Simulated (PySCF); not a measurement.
## C8H18O4: NMR shielding calculation

The run: NMR shielding calculation of C8H18O4, SMILES COCCOCCOCCOC. Method and program: GIAO mPW1PW91/6-31G* NMR shielding, non-relativistic, gas phase (PySCF 2.14.0).

The geometry comes from this level: GFN2-xTB. Figures and captions count atoms from 1; the log counts them from 0 in places.

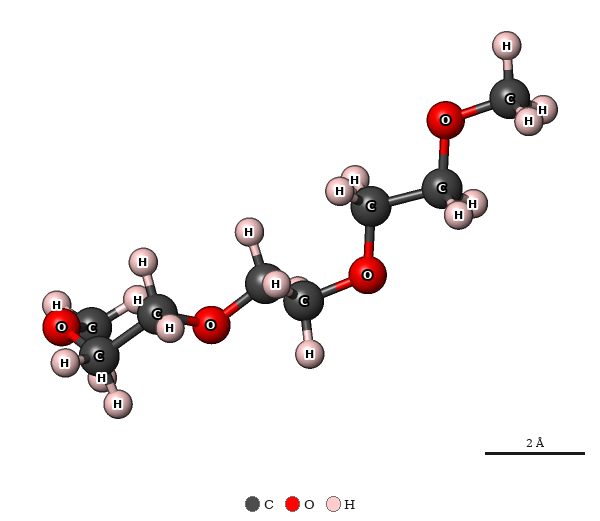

Figure 1. The structure (ball-and-stick view, seen at a tilt). Bond lengths as drawn: C–C 1.53 to 1.54 Å, C–H 1.09 to 1.10 Å and C–O 1.40 to 1.41 Å.

## The input
```
{"job": {"xc": "mPW1PW91", "basis": "6-31G*", "kind": "nmr", "pop": false}, "charge": 0, "multiplicity": 1}
C     -4.941063    -0.221150    -0.529939
O     -4.886930    -0.179502     0.878008
C     -3.922034    -1.027130     1.443021
C     -2.479327    -0.529678     1.282046
O     -1.986099    -0.926652     0.018153
C     -0.728477    -0.395323    -0.317853
C      0.429792    -1.036941     0.470733
O      1.686002    -0.841880    -0.131132
C      2.183870     0.474717    -0.040807
C      3.651959     0.454176    -0.453843
O      4.159564     1.762890    -0.355211
C      5.512825     1.851563    -0.723271
H     -4.001056     0.104915    -0.982484
H     -5.164146    -1.235387    -0.881510
H     -5.744289     0.452321    -0.822944
H     -3.989147    -2.035594     1.011855
H     -4.165089    -1.068620     2.507421
H     -1.865107    -0.958079     2.085702
H     -2.460775     0.566471     1.371403
H     -0.589961    -0.620885    -1.378687
H     -0.727848     0.696260    -0.178124
H      0.279505    -2.119765     0.486119
H      0.444292    -0.660039     1.504454
H      1.635911     1.158790    -0.701812
H      2.102729     0.850531     0.989078
H      3.735725     0.078844    -1.484268
H      4.208184    -0.230580     0.203520
H      6.142252     1.224949    -0.079253
H      5.662538     1.544369    -1.765675
H      5.798177     2.894970    -0.606765
```

The first line tells a small driver script what to run in PySCF; the rest is the geometry in Å.

Run on 1 CPU thread, shared host.

Command:
```bash
OMP_NUM_THREADS=1 python <driver script> task.json out
```

## Output
```
coarse grid: 24192 points
cycle   1  E = -616.2661230062  dE =  1.447e+00  |g| = 9.756e-01  |ddm| = 4.763e+00
cycle   2  E = -616.0863901178  dE =  1.797e-01  |g| = 1.392e+00  |ddm| = 2.204e+00
cycle   3  E = -616.4494170116  dE = -3.630e-01  |g| = 8.964e-02  |ddm| = 1.382e+00
cycle   4  E = -616.4508451999  dE = -1.428e-03  |g| = 3.556e-02  |ddm| = 9.303e-02
cycle   5  E = -616.4511416648  dE = -2.965e-04  |g| = 9.153e-03  |ddm| = 3.862e-02
cycle   6  E = -616.4511550174  dE = -1.335e-05  |g| = 3.741e-03  |ddm| = 9.260e-03
cycle   7  E = -616.4511576795  dE = -2.662e-06  |g| = 3.590e-04  |ddm| = 3.285e-03
final grid: 231192 points
cycle   8  E = -616.3471823271  dE = -5.677e-05  |g| = 1.268e-02  |ddm| = 3.326e-02
cycle   9  E = -616.3471625452  dE =  1.978e-05  |g| = 1.661e-02  |ddm| = 2.123e-02
cycle  10  E = -616.3472178547  dE = -5.531e-05  |g| = 1.681e-03  |ddm| = 1.166e-02
cycle  11  E = -616.3472184764  dE = -6.217e-07  |g| = 1.491e-04  |ddm| = 1.825e-03
cycle  12  E = -616.3472184804  dE = -3.962e-09  |g| = 5.566e-05  |ddm| = 1.691e-04
cycle  13  E = -616.3472184809  dE = -4.916e-10  |g| = 2.763e-05  |ddm| = 6.954e-05
```

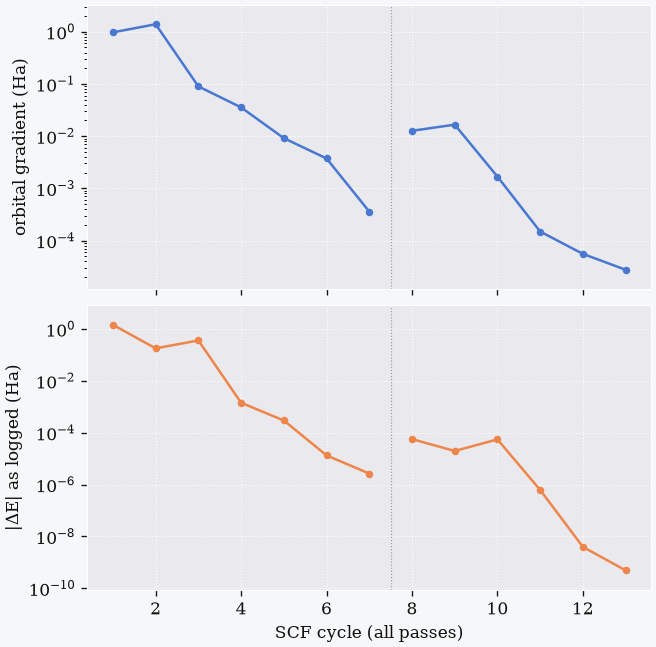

Figure 2. Convergence of the self-consistent field: orbital gradient and size of the energy change against the SCF cycle. The dotted line marks the change from a coarse to the final integration grid. The first 7 cycles use a coarse grid, the final grid takes over at cycle 8, and the field converges after 13 cycles in all.

```
converged SCF energy = -616.3472184809

GIAO shielding tensors (ppm)
atom      isotropic    diamagn.    paramagn.     s11        s22        s33       span
  0 C      138.157     247.196    -109.039    111.011    116.787    186.672     75.661
  1 O      312.883     382.624     -69.741    274.065    316.530    348.054     73.989
  2 C      126.131     243.492    -117.361    104.156    114.907    159.331     55.175
  3 C      122.227     245.243    -123.016     94.821    115.308    156.552     61.732
  4 O      301.896     387.602     -85.706    273.158    301.705    330.825     57.668
  5 C      128.423     248.615    -120.192    103.173    110.537    171.559     68.385
  6 C      127.431     246.304    -118.873    101.690    108.811    171.793     70.103
  7 O      316.391     389.337     -72.946    295.268    317.362    336.543     41.276
  8 C      127.182     245.248    -118.066     95.159    112.616    173.770     78.611
  9 C      125.335     247.155    -121.820     94.937    106.386    174.682     79.745
 10 O      325.561     395.399     -69.838    308.083    326.399    342.200     34.117
 11 C      137.630     237.790    -100.160    108.843    113.324    190.722     81.879
 12 H       28.513      30.369      -1.856     23.381     29.795     32.365      8.984
 13 H       29.243      29.015       0.228     26.029     27.375     34.324      8.296
 14 H       28.877      28.747       0.130     25.143     26.796     34.692      9.549
 15 H       28.810      29.399      -0.589     24.314     29.857     32.258      7.945
 16 H       28.660      28.120       0.540     23.597     29.132     33.251      9.654
 17 H       28.683      31.841      -3.158     22.873     30.484     32.691      9.818
 18 H       28.823      31.149      -2.326     25.341     29.099     32.029      6.688
 19 H       28.465      32.140      -3.676     23.558     29.276     32.561      9.003
 20 H       28.380      33.342      -4.962     23.085     29.121     32.935      9.850
 21 H       28.532      31.571      -3.039     23.644     29.347     32.605      8.960
 22 H       28.507      32.696      -4.189     23.354     29.501     32.665      9.311
 23 H       28.528      32.234      -3.706     23.405     29.714     32.465      9.060
 24 H       29.041      31.794      -2.752     25.476     29.390     32.257      6.781
 25 H       28.880      31.942      -3.062     25.409     29.527     31.704      6.296
 26 H       28.887      31.684      -2.797     25.548     29.496     31.617      6.069
 27 H       29.141      25.795       3.347     25.577     26.965     34.882      9.305
 28 H       29.145      26.029       3.115     25.547     27.018     34.869      9.322
 29 H       28.694      26.852       1.841     24.745     26.418     34.918     10.174
```

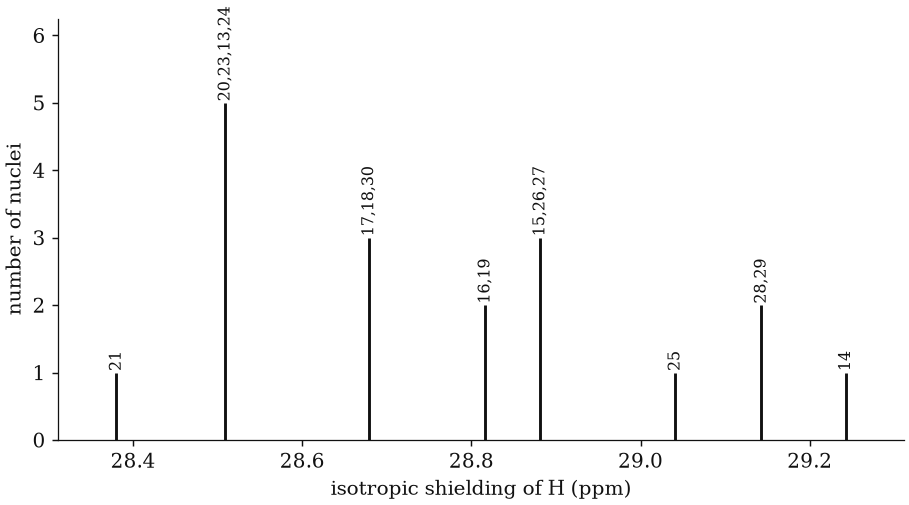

Figure 3. Isotropic shieldings of the hydrogen nuclei in this fixed geometry, labelled by atom number; shielding grows to the right, so chemical shift grows to the left. The least shielded is H21 (28.4 ppm), the most shielded H14 (29.2 ppm).

## Results in brief

| quantity | value |
| --- | --- |
| outcome | converged |
| total energy | −616.347218 hartree |
| HOMO | −6.72 eV |
| LUMO | 2.31 eV |
| dipole moment | 1.67 D |
| isotropic shielding, C | 122.2 to 138.2 ppm |
| isotropic shielding, O | 301.9 to 325.6 ppm |
| isotropic shielding, H | 28.4 to 29.2 ppm |
| wall time | 44 s |
| peak memory | 1.1 GiB |

Hardware: one thread of Arm Neoverse V1. The machine was shared with other jobs.
